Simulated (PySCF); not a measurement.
# NMR shielding calculation of C8H12

The run: NMR shielding calculation of C8H12. Method and program: GIAO PBE0/pcSseg-1 NMR shielding, non-relativistic, gas phase (PySCF 2.14.0).

The geometry comes from this level: GFN2-xTB. Figures and captions count atoms from 1; the log counts them from 0 in places.

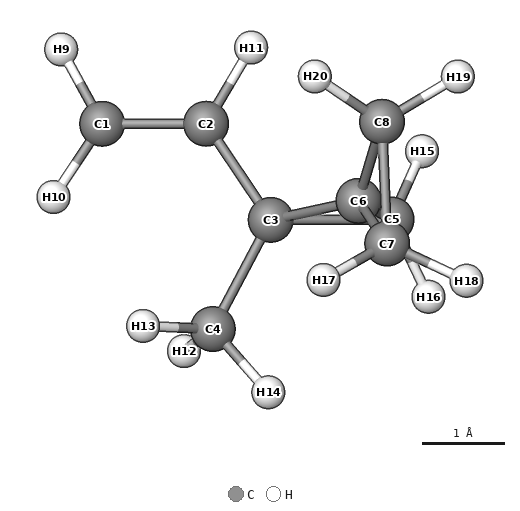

The structure as given in the input (ball-and-stick view, seen at a tilt; atoms are numbered from 1 in the order of the input).

## Input file
```
{"job": {"kind": "nmr", "xc": "PBE0", "basis": "pcSseg-1"}, "charge": 0, "multiplicity": 1}
C     -2.327995     1.448433    -0.308127
C     -1.099348     1.076247    -0.628060
C     -0.452348    -0.200670    -0.267657
C     -1.258428    -1.178316     0.558092
C      0.521634    -0.781798    -1.294468
C      1.024117    -0.167813    -0.050360
C      1.958759    -0.519200     1.039135
C      2.044965     0.824428     0.347043
H     -2.718560     2.405178    -0.610098
H     -2.994912     0.824604     0.260803
H     -0.471021     1.745523    -1.203435
H     -2.151676    -1.490927     0.020186
H     -1.560788    -0.720892     1.498663
H     -0.660731    -2.058713     0.782149
H      0.656415    -0.251502    -2.226802
H      0.559308    -1.857062    -1.396539
H      1.584353    -0.545617     2.052558
H      2.733904    -1.246901     0.843524
H      2.879176     1.005984    -0.316100
H      1.728029     1.699693     0.896457
```

The first line tells a small driver script what to run in PySCF; the rest is the geometry in Å.

Launched with:
```bash
OMP_NUM_THREADS=1 python <driver script> task.json out
```

## What the program printed
```
coarse grid: 16128 points
cycle   1  E = -311.4654463981  dE =  1.240e+00  |g| = 4.256e-01  |ddm| = 4.030e+00
cycle   2  E = -311.4671448004  dE = -1.698e-03  |g| = 4.370e-01  |ddm| = 8.416e-01
cycle   3  E = -311.5177879885  dE = -5.064e-02  |g| = 3.285e-02  |ddm| = 4.433e-01
cycle   4  E = -311.5178772371  dE = -8.925e-05  |g| = 2.626e-02  |ddm| = 6.133e-02
cycle   5  E = -311.5180357456  dE = -1.585e-04  |g| = 4.179e-03  |ddm| = 2.896e-02
cycle   6  E = -311.5180388991  dE = -3.154e-06  |g| = 2.156e-03  |ddm| = 6.174e-03
final grid: 154128 points
cycle   7  E = -311.5671631114  dE = -6.126e-05  |g| = 9.344e-03  |ddm| = 5.162e-02
cycle   8  E = -311.5671574973  dE =  5.614e-06  |g| = 1.060e-02  |ddm| = 1.848e-02
cycle   9  E = -311.5671859408  dE = -2.844e-05  |g| = 1.121e-03  |ddm| = 9.946e-03
cycle  10  E = -311.5671862269  dE = -2.861e-07  |g| = 3.034e-04  |ddm| = 1.243e-03
cycle  11  E = -311.5671862462  dE = -1.936e-08  |g| = 1.419e-04  |ddm| = 4.631e-04
cycle  12  E = -311.5671862511  dE = -4.840e-09  |g| = 2.373e-05  |ddm| = 1.621e-04
cycle  13  E = -311.5671862512  dE = -1.221e-10  |g| = 5.355e-06  |ddm| = 3.028e-05
```

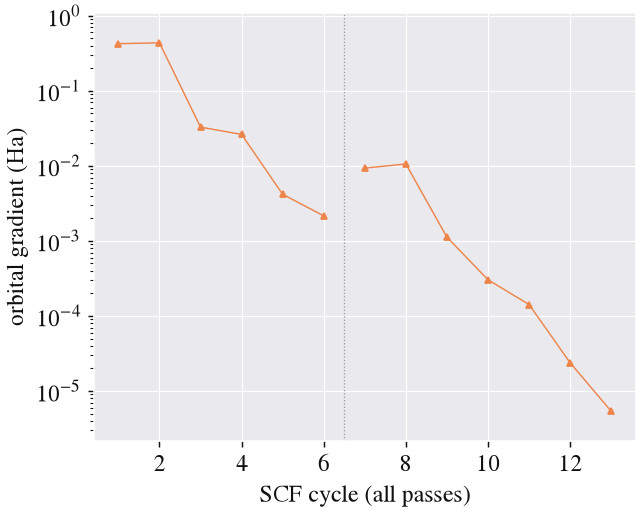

Convergence of the self-consistent field: orbital gradient against the SCF cycle. The dotted line marks the change from a coarse to the final integration grid. The first 6 cycles use a coarse grid, the final grid takes over at cycle 7, and the field converges after 13 cycles in all.

```
converged SCF energy = -311.5671862512

GIAO shielding tensors (ppm)
atom      isotropic    diamagn.    paramagn.     s11        s22        s33       span
  0 C       70.585     255.110    -184.524    -41.833     83.523    170.066    211.899
  1 C       32.775     251.091    -218.316    -88.957     46.783    140.501    229.458
  2 C      159.235     252.656     -93.421    124.267    153.992    199.446     75.179
  3 C      166.672     245.766     -79.094    153.306    160.393    186.317     33.011
  4 C      162.529     253.419     -90.891    134.185    165.056    188.345     54.160
  5 C      161.596     255.213     -93.618     99.997    186.906    197.884     97.887
  6 C      180.189     252.629     -72.440    153.703    175.237    211.627     57.923
  7 C      178.567     252.271     -73.705    152.466    174.830    208.405     55.939
  8 H       26.390      28.904      -2.515     23.354     25.054     30.761      7.408
  9 H       26.497      32.479      -5.981     22.802     24.735     31.955      9.152
 10 H       25.857      33.048      -7.190     22.655     23.531     31.386      8.731
 11 H       30.041      30.249      -0.208     26.018     26.789     37.316     11.299
 12 H       30.345      31.527      -1.182     26.774     27.145     37.114     10.340
 13 H       31.057      31.330      -0.273     25.856     30.169     37.145     11.289
 14 H       30.820      33.429      -2.609     25.103     28.183     39.173     14.070
 15 H       30.793      33.448      -2.655     25.120     28.484     38.775     13.655
 16 H       30.923      32.088      -1.166     25.191     28.118     39.459     14.269
 17 H       31.027      30.602       0.424     25.215     26.930     40.935     15.720
 18 H       30.935      30.550       0.385     25.133     26.903     40.771     15.638
 19 H       30.860      31.940      -1.080     25.212     27.921     39.449     14.237
```

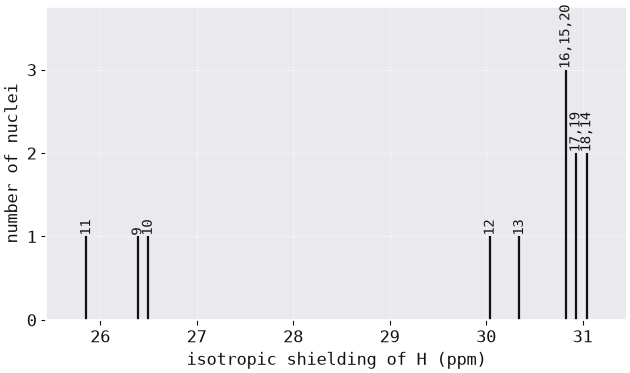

Isotropic shieldings of the hydrogen nuclei in this fixed geometry, labelled by atom number; shielding grows to the right, so chemical shift grows to the left. The least shielded is H11 (25.9 ppm), the most shielded H14 (31.1 ppm).

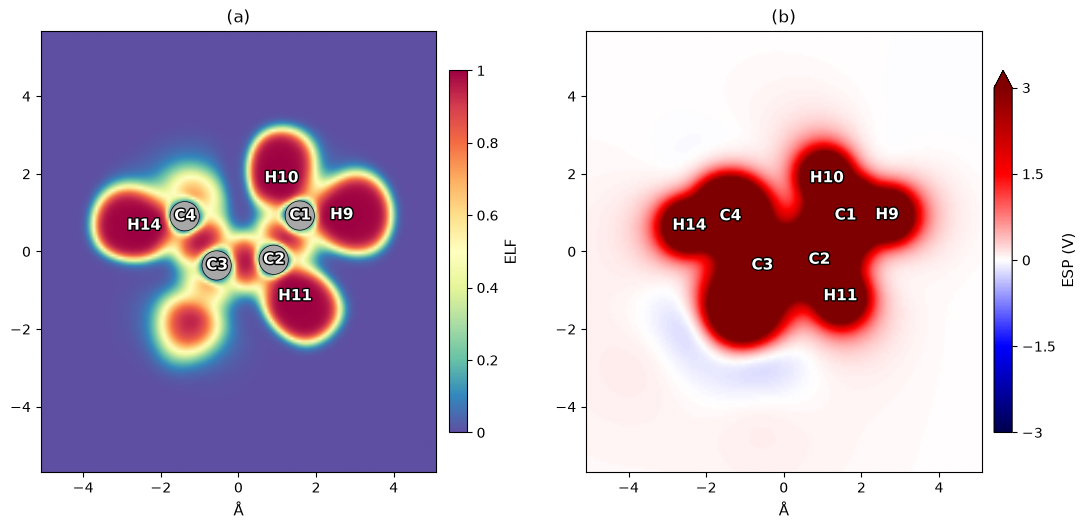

(a) electron localisation function; (b) molecular electrostatic potential on the plane of atoms H9, C1 and H10. Grey discs, where drawn, cover atomic cores. C–C (1.32 Å): the ELF peaks at about 0.95 between the atoms; a multiple bond by its length, whose ELF region spreads away from the axis. C–C (1.48 Å): the ELF peaks at about 0.95 between the atoms, which marks a shared electron pair. C–C (1.51 Å): the ELF peaks at about 0.95 between the atoms (a covalent bond). The potential has no marked negative region in this plane.

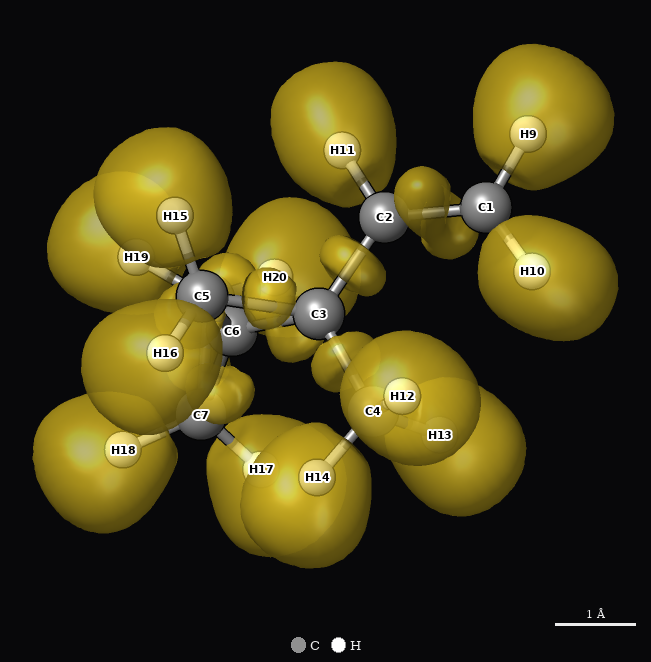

Isosurface of the electron localisation function at 0.8 (yellow), seen at an oblique angle. Core shells and regions of very low density are left out. Along the contacts the grid gives the following. C–C (1.32 Å): the ELF peaks at about 0.95 between the atoms; a multiple bond by its length, whose ELF region spreads away from the axis. C–H (1.08 Å): the ELF climbs to about 1 towards the hydrogen (a covalent bond by its length).

## Results in brief

```csv
quantity,value
outcome,converged
total energy,−311.567186 hartree
HOMO,−6.82 eV
LUMO,0.48 eV
dipole moment,0.55 D
"isotropic shielding, C",32.8 to 180.2 ppm
"isotropic shielding, H",25.9 to 31.1 ppm
hardware,"1 CPU thread, shared host"
wall time,40 s
peak memory,0.94 GiB
```

Hardware used: one thread of Intel Xeon at 2.6 GHz. The machine was shared with other jobs.
